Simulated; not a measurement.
Geometry relaxation of Zn15CuSi16P32 (charge +1) (part 1 of 3)

- system: Zn15CuSi16P32 (defect cell, 64 atoms in the cell, total charge +1)
- method: DFT, PBEsol, PAW, plane waves

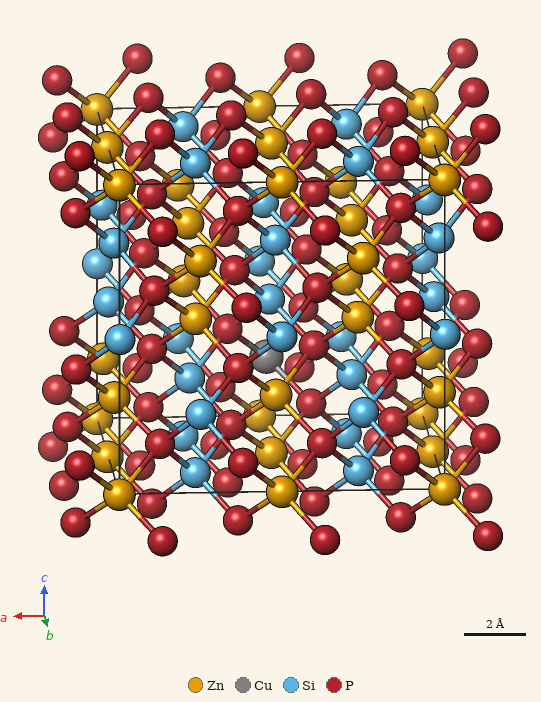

Fig. 1: The input geometry (ball-and-stick view of the cell of the calculation, seen at an oblique angle; bonded neighbours outside the cell are drawn too).

**The input**
```yaml
crystal:
  lattice:
    - [10.704629, -0.000052, -0.000014]
    - [-0.000052, 10.704629, -0.000014]
    - [-0.000013, -0.000013, 10.445182]
  atoms:
    - { symbol: Zn, position: [0.000057, 0.000020, 0.998005] }
    - { symbol: Zn, position: [0.002608, 0.500388, 0.997827] }
    - { symbol: Zn, position: [0.499906, 0.001723, 0.999218] }
    - { symbol: Zn, position: [0.498172, 0.500151, 0.002576] }
    - { symbol: Zn, position: [0.997561, 0.250877, 0.253397] }
    - { symbol: Zn, position: [0.998547, 0.748563, 0.250301] }
    - { symbol: Zn, position: [0.501145, 0.746863, 0.249654] }
    - { symbol: Zn, position: [0.250363, 0.999885, 0.749413] }
    - { symbol: Zn, position: [0.251397, 0.500870, 0.749975] }
    - { symbol: Zn, position: [0.750632, 0.997146, 0.747948] }
    - { symbol: Zn, position: [0.754971, 0.500963, 0.748325] }
    - { symbol: Zn, position: [0.249725, 0.253062, 0.498145] }
    - { symbol: Zn, position: [0.249975, 0.752199, 0.498102] }
    - { symbol: Zn, position: [0.749811, 0.249245, 0.500555] }
    - { symbol: Zn, position: [0.748295, 0.751668, 0.500964] }
    - { symbol: Cu, position: [0.496029, 0.251045, 0.252066], spin: 2 }
    - { symbol: Si, position: [0.998477, 0.000687, 0.499297] }
    - { symbol: Si, position: [0.998867, 0.499631, 0.498203] }
    - { symbol: Si, position: [0.500373, 0.001404, 0.499808] }
    - { symbol: Si, position: [0.503737, 0.497569, 0.498434] }
    - { symbol: Si, position: [0.249559, 0.003586, 0.251714] }
    - { symbol: Si, position: [0.251133, 0.497296, 0.249901] }
    - { symbol: Si, position: [0.749569, 0.998302, 0.252536] }
    - { symbol: Si, position: [0.749252, 0.498990, 0.248056] }
    - { symbol: Si, position: [0.250451, 0.248803, 0.998553] }
    - { symbol: Si, position: [0.247925, 0.748944, 0.000926] }
    - { symbol: Si, position: [0.752263, 0.250845, 0.999634] }
    - { symbol: Si, position: [0.749295, 0.748780, 0.003297] }
    - { symbol: Si, position: [0.001241, 0.248208, 0.749326] }
    - { symbol: Si, position: [0.000216, 0.751148, 0.749723] }
    - { symbol: Si, position: [0.505109, 0.246674, 0.748884] }
    - { symbol: Si, position: [0.503626, 0.751148, 0.751030] }
    - { symbol: P, position: [0.130961, 0.123140, 0.124273] }
    - { symbol: P, position: [0.133144, 0.625584, 0.127542] }
    - { symbol: P, position: [0.628956, 0.125635, 0.125046] }
    - { symbol: P, position: [0.630319, 0.621619, 0.124516] }
    - { symbol: P, position: [0.117156, 0.122913, 0.622678] }
    - { symbol: P, position: [0.118016, 0.622543, 0.621689] }
    - { symbol: P, position: [0.617589, 0.122556, 0.625502] }
    - { symbol: P, position: [0.619706, 0.623109, 0.624642] }
    - { symbol: P, position: [0.367337, 0.373364, 0.128147] }
    - { symbol: P, position: [0.368974, 0.879145, 0.124190] }
    - { symbol: P, position: [0.867642, 0.373400, 0.124802] }
    - { symbol: P, position: [0.866432, 0.872808, 0.128705] }
    - { symbol: P, position: [0.373462, 0.119053, 0.376287] }
    - { symbol: P, position: [0.376046, 0.621129, 0.376883] }
    - { symbol: P, position: [0.877099, 0.116667, 0.375539] }
    - { symbol: P, position: [0.874160, 0.618570, 0.373471] }
    - { symbol: P, position: [0.127181, 0.383968, 0.377778] }
    - { symbol: P, position: [0.124533, 0.882290, 0.375577] }
    - { symbol: P, position: [0.624934, 0.379569, 0.375566] }
    - { symbol: P, position: [0.626792, 0.883285, 0.372212] }
    - { symbol: P, position: [0.127154, 0.371511, 0.874880] }
    - { symbol: P, position: [0.125808, 0.867257, 0.877358] }
    - { symbol: P, position: [0.623391, 0.369411, 0.876550] }
    - { symbol: P, position: [0.626628, 0.867106, 0.876054] }
    - { symbol: P, position: [0.381896, 0.376798, 0.627118] }
    - { symbol: P, position: [0.382777, 0.874993, 0.625732] }
    - { symbol: P, position: [0.880997, 0.373417, 0.622789] }
    - { symbol: P, position: [0.884156, 0.874059, 0.624426] }
    - { symbol: P, position: [0.376946, 0.130632, 0.872890] }
    - { symbol: P, position: [0.375223, 0.633798, 0.875619] }
    - { symbol: P, position: [0.876405, 0.133138, 0.877777] }
    - { symbol: P, position: [0.874463, 0.628295, 0.875585] }
  symmetry: { detect: false }
kpoints:
  mp_grid: { grid: [1, 1, 1], shift: [0.25, 0.25, 0.25] }
hamiltonian:
  xc: pbesol
total_charge: 1
magnetization:
  spin_polarized: true
scf:
  occupations: { method: fermi_dirac, width: 0.01 }
relax:
  f_tol: 0.03
  max_steps: 80
  escape_saddle: false
  adjacent_minimum: "off"
output:
  forces: true
  eigenvalues: true
  populations: true
  charged_corrections: { epsilon: 11 }
```

Hardware: 8 threads of Intel Xeon, 16 GiB of memory available, shared host.

Launched with:
```bash
dft run in.yaml --threads 8 --pin off --max-ram 15200MiB --runs-dir r --events-out ev --progress --plain
```

**The program's output**
```
Pseudopotentials: kind: paw
Functional definition: PBEsol
  exchange = pbesol_x
  correlation = pbesol_c
Crystal: 64 atoms, lattice volume = 1196.904 Å³
Basis set: ecut = 420 eV, 23319 PW (Γ), exchange–correlation on 144×144×144 points (8 copies of the dense FFT grid, shifted against one another)
Bands: 276, of which v1, the nominal top of the filled ones, is band 211 counted from 1 (210 counted from 0)
Symmetry: 1 space group operations
k-points: 1
Non-local potential: Zn, projectors of the file, l = 0: 2, l = 1: 2, l = 2: 3, l = 3: 1
Non-local potential: Cu, projectors of the file, l = 0: 3, l = 1: 2, l = 2: 3, l = 3: 1
Non-local potential: Si, projectors of the file, l = 0: 2, l = 1: 2, l = 2: 2
Non-local potential: P, projectors of the file, l = 0: 2, l = 1: 2, l = 2: 2
PAW form: soft (Blöchl's): semilocal exchange-correlation on the pseudo side does not see the compensation charge
PAW frozen core: Zn, regenerated for the run's functional, and the local potential with it (the file was generated under x = pbe(κ = 0.804, μ = 0.2195149727645171), c = pbe(β = 0.06672455060314922))
PAW frozen core: Cu, regenerated for the run's functional, and the local potential with it (the file was generated under x = pbe(κ = 0.804, μ = 0.2195149727645171), c = pbe(β = 0.06672455060314922))
PAW frozen core: Si, regenerated for the run's functional, and the local potential with it (the file was generated under x = pbe(κ = 0.804, μ = 0.2195149727645171), c = pbe(β = 0.06672455060314922))
PAW frozen core: P, regenerated for the run's functional, and the local potential with it (the file was generated under x = pbe(κ = 0.804, μ = 0.2195149727645171), c = pbe(β = 0.06672455060314922))
PAW one-centre angular grid: Zn, 590 points (default); XC on 64 Gauss nodes
PAW one-centre angular grid: Cu, 590 points (default); XC on 64 Gauss nodes
PAW one-centre angular grid: Si, 110 points (default); XC on 64 Gauss nodes
PAW one-centre angular grid: P, 110 points (default); XC on 64 Gauss nodes
Initial density: superposition of atomic densities (chi_scale 0.1, normalization cell)
Starting moments: Σ|m| = 2 μB on 1 of 64 sites
Initial wavefunctions: pseudopotential atomic-orbital guess
Functional: x = pbesol(κ = 0.804, μ = 0.12345679012345678), c = pbesol(β = 0.046)
SCF iter   1: F=—  HF=-89464.520999 eV  |F-HF|=—  |Δ(HF+E_count)|=         —  Δρ=4.32e-2 (↑4.32e-2 ↓3.90e-2)  dr2=7.68e1  dr2_m=2.41e-1  M=2.000 μB ∫|m|=2.197 μB  β_m=0.30  ethr=3.10e-3  ⟨swp⟩=8.0  Hψ=2727  notcnv=0  defer=39
preconditioner: auto → Resta (q_TF=auto, 2.293 Å⁻¹)  ε∞=7.1  [insulator: Δε(μ)=0.125 eV  Ē_g=8.851 eV  σ=0.010 eV  W_gap=1.00  n_scr=250 (ndim 8)  ℏωp=21.8 eV  f_vac=0.000  D(μ)=0.38/eV (n_scr^D=0)  ε∞_Penn≈7.1]
spin=Collinear: Resta preconditioning applied to the charge; magnetization (m = ρ↑ − ρ↓) channel mixes plain (no charge-response kernel on spin).
SCF iter   2: F=—  HF=-89460.995325 eV  |F-HF|=—  |Δ(HF+E_count)|=    3.53e0  Δρ=5.02e-2 (↑1.74e-2 ↓5.02e-2)  dr2=3.04e1  dr2_m=7.53e0  M=0.003 μB ∫|m|=0.195 μB  β_m=0.30  ethr=3.10e-3  ⟨swp⟩=3.0  Hψ=1424  notcnv=0  defer=116
SCF iter   3: F=—  HF=-89455.242131 eV  |F-HF|=—  |Δ(HF+E_count)|=    5.75e0  Δρ=2.19e-2 (↑1.90e-2 ↓2.19e-2)  dr2=8.36e0  dr2_m=2.77e0  M=0.127 μB ∫|m|=0.663 μB  β_m=0.30  ethr=3.10e-3  ⟨swp⟩=3.5  Hψ=1085  notcnv=0  defer=116
SCF iter   4: F=—  HF=-89454.902989 eV  |F-HF|=—  |Δ(HF+E_count)|=   3.39e-1  Δρ=2.88e-2 (↑2.24e-2 ↓2.88e-2)  dr2=2.82e1  dr2_m=1.73e-1  M=2.000 μB ∫|m|=2.058 μB  β_m=1.00  ethr=1.98e-3  ⟨swp⟩=3.5  Hψ=990  notcnv=0  defer=116
SCF iter   5: F=—  HF=-89453.540807 eV  |F-HF|=—  |Δ(HF+E_count)|=    1.36e0  Δρ=2.67e-2 (↑7.00e-3 ↓2.67e-2)  dr2=4.82e0  dr2_m=3.02e0  M=0.053 μB ∫|m|=0.512 μB  β_m=0.30  ethr=1.98e-3  ⟨swp⟩=2.5  Hψ=1074  notcnv=0  defer=116
SCF iter   6: F=—  HF=-89453.196810 eV  |F-HF|=—  |Δ(HF+E_count)|=   3.44e-1  Δρ=1.47e-2 (↑7.28e-3 ↓1.47e-2)  dr2=8.46e-1  dr2_m=1.31e0  M=0.239 μB ∫|m|=0.620 μB  β_m=0.30  ethr=1.14e-3  ⟨swp⟩=2.0  Hψ=673  notcnv=0  defer=116
SCF iter   7: F=—  HF=-89453.235864 eV  |F-HF|=—  |Δ(HF+E_count)|=   3.91e-2  Δρ=1.12e-2 (↑4.80e-3 ↓1.12e-2)  dr2=5.12e-1  dr2_m=7.02e-1  M=0.210 μB ∫|m|=0.562 μB  β_m=0.30  ethr=2.01e-4  ⟨swp⟩=2.0  Hψ=548  notcnv=0  defer=116
SCF iter   8: F=—  HF=-89453.222058 eV  |F-HF|=—  |Δ(HF+E_count)|=   1.38e-2  Δρ=5.34e-3 (↑5.01e-3 ↓5.34e-3)  dr2=1.59e-2  dr2_m=2.91e-1  M=0.425 μB ∫|m|=0.637 μB  β_m=0.30  ethr=1.21e-4  ⟨swp⟩=2.0  Hψ=565  notcnv=0  defer=116
SCF iter   9: F=—  HF=-89453.239574 eV  |F-HF|=—  |Δ(HF+E_count)|=   1.75e-2  Δρ=4.42e-3 (↑4.42e-3 ↓2.93e-3)  dr2=2.12e-2  dr2_m=1.48e-1  M=0.459 μB ∫|m|=0.633 μB  β_m=0.30  ethr=3.78e-6  ⟨swp⟩=3.0  Hψ=1058  notcnv=0  defer=116
SCF iter  10: F=—  HF=-89453.248614 eV  |F-HF|=—  |Δ(HF+E_count)|=   9.04e-3  Δρ=3.54e-3 (↑2.98e-3 ↓3.54e-3)  dr2=1.06e-2  dr2_m=1.16e-1  M=0.244 μB ∫|m|=0.494 μB  β_m=0.30  ethr=3.78e-6  ⟨swp⟩=2.0  Hψ=1068  notcnv=0  defer=116
Mixer restart at iter 10: flushing history
spin-set hold released at iteration 10 (site moments contracting): the magnetisation degrees of freedom join the quasi-Newton model from the next iteration; the mixer history was flushed
SCF iter  11: F=—  HF=-89453.255362 eV  |F-HF|=—  |Δ(HF+E_count)|=   6.75e-3  Δρ=2.78e-3 (↑2.78e-3 ↓2.11e-3)  dr2=4.64e-3  dr2_m=6.52e-2  M=0.224 μB ∫|m|=0.451 μB  β_m=0.65  ethr=2.52e-6  ⟨swp⟩=2.0  Hψ=870  notcnv=0  defer=116
SCF iter  12: F=—  HF=-89453.327650 eV  |F-HF|=—  |Δ(HF+E_count)|=   7.23e-2  Δρ=4.84e-3 (↑2.27e-3 ↓4.84e-3)  dr2=5.87e-1  dr2_m=1.88e-2  M=0.039 μB ∫|m|=0.244 μB  β_m=0.31  ethr=1.10e-6  ⟨swp⟩=4.5  Hψ=1103  notcnv=0  defer=116  recentre
SCF iter  13: F=—  HF=-89453.265213 eV  |F-HF|=—  |Δ(HF+E_count)|=   6.24e-2  Δρ=1.02e-3 (↑9.82e-4 ↓1.02e-3)  dr2=6.87e-4  dr2_m=1.09e-2  M=0.088 μB ∫|m|=0.274 μB  β_m=0.73  ethr=1.10e-6  ⟨swp⟩=3.5  Hψ=1204  notcnv=0  defer=116
SCF iter  14: F=—  HF=-89453.268104 eV  |F-HF|=—  |Δ(HF+E_count)|=   2.89e-3  Δρ=1.55e-4 (↑8.36e-5 ↓1.55e-4)  dr2=3.78e-4  dr2_m=1.14e-4  M=0.019 μB ∫|m|=0.106 μB  β_m=0.75  ethr=1.63e-7  ⟨swp⟩=3.0  Hψ=1012  notcnv=0  defer=116
SCF iter  15: F=—  HF=-89453.268177 eV  |F-HF|=—  |Δ(HF+E_count)|=   7.32e-5  Δρ=9.16e-5 (↑9.16e-5 ↓6.50e-5)  dr2=7.54e-5  dr2_m=5.51e-5  M=0.016 μB ∫|m|=0.089 μB  β_m=0.87  ethr=8.95e-8  ⟨swp⟩=2.0  Hψ=824  notcnv=0  defer=116
SCF iter  16: F=—  HF=-89453.268328 eV  |F-HF|=—  |Δ(HF+E_count)|=   1.51e-4  Δρ=9.37e-5 (↑9.37e-5 ↓5.95e-5)  dr2=1.58e-4  dr2_m=1.73e-5  M=0.009 μB ∫|m|=0.065 μB  β_m=0.71  ethr=1.79e-8  ⟨swp⟩=2.5  Hψ=862  notcnv=0  defer=116
SCF iter  17: F=—  HF=-89453.268313 eV  |F-HF|=—  |Δ(HF+E_count)|=   1.49e-5  Δρ=1.97e-5 (↑1.97e-5 ↓1.66e-5)  dr2=2.71e-6  dr2_m=2.78e-6  M=0.004 μB ∫|m|=0.054 μB  β_m=0.73  ethr=5.33e-9  ⟨swp⟩=15.0  Hψ=4189  notcnv=0
SCF iter  18: F=—  HF=-89453.268320 eV  |F-HF|=—  |Δ(HF+E_count)|=   7.17e-6  Δρ=2.19e-5 (↑1.69e-5 ↓2.19e-5)  dr2=1.30e-5  dr2_m=7.01e-7  M=0.002 μB ∫|m|=0.048 μB  β_m=0.80  ethr=6.43e-10  ⟨swp⟩=5.5  Hψ=1841  notcnv=0
SCF iter  19: F=—  HF=-89453.268321 eV  |F-HF|=—  |Δ(HF+E_count)|=   7.47e-7  Δρ=8.73e-6 (↑6.30e-6 ↓8.73e-6)  dr2=1.48e-6  dr2_m=3.61e-7  M=0.002 μB ∫|m|=0.044 μB  β_m=0.87  ethr=6.43e-10  ⟨swp⟩=4.0  Hψ=1478  notcnv=0
SCF iter  20: F=—  HF=-89453.268322 eV  |F-HF|=—  |Δ(HF+E_count)|=   1.00e-6  Δρ=8.39e-6 (↑8.39e-6 ↓6.36e-6)  dr2=1.50e-6  dr2_m=2.24e-7  M=0.001 μB ∫|m|=0.041 μB  β_m=0.78  ethr=3.50e-10  ⟨swp⟩=4.0  Hψ=1584  notcnv=0
WARN: the starting moments were not kept: the SCF closed with an absolute magnetisation of 1.8e-2 μB, where they sum to 2 μB in size (1 site). That is at most 0.1 of that sum. Measured as dr2_m measures the in/out step, that magnetisation stands 5.7e-6 eV from none, at or under the dr2_threshold of 2.3e-5 eV: it is no larger than a step whose dr2_m would equal this threshold. The system may hold n
relax step   1: F+E_penalty+E_count = -89453.26832417 eV  Δ(F+E_penalty+E_count) = +0.000e0 eV  max|allowed force component| = 8.615e-1 eV/Å  Δτ_max = 0.0000 Å  (23 SCF iters, dr2 threshold 2.25e-5 eV, accepted)
Initial density: handed on by an earlier stage of this run
Starting moments: Σ|m| = 2 μB on 1 of 64 sites; this step starts from the density that it was given
Initial wavefunctions: those handed on with the density
preconditioner: auto → Resta (q_TF=auto, 2.293 Å⁻¹)  ε∞=6.6  [insulator: Δε(μ)=0.126 eV  Ē_g=9.243 eV  σ=0.010 eV  W_gap=1.00  n_scr=250 (ndim 8)  ℏωp=21.8 eV  f_vac=0.000  D(μ)=0.73/eV (n_scr^D=0)  ε∞_Penn≈6.6]
spin=Collinear: Resta preconditioning applied to the charge; magnetization (m = ρ↑ − ρ↓) channel mixes plain (no charge-response kernel on spin).
the starting moments were not kept: the SCF closed with an absolute magnetisation of 6.5e-4 μB, where they sum to 2 μB in size (1 site). That is at most 0.1 of that sum. Measured as dr2_m measures the in/out step, that magnetisation stands 1.2e-8 eV from none, at or under the dr2_threshold of 4.6e-5 eV: it is no larger than a step whose dr2_m would equal this threshold.
```
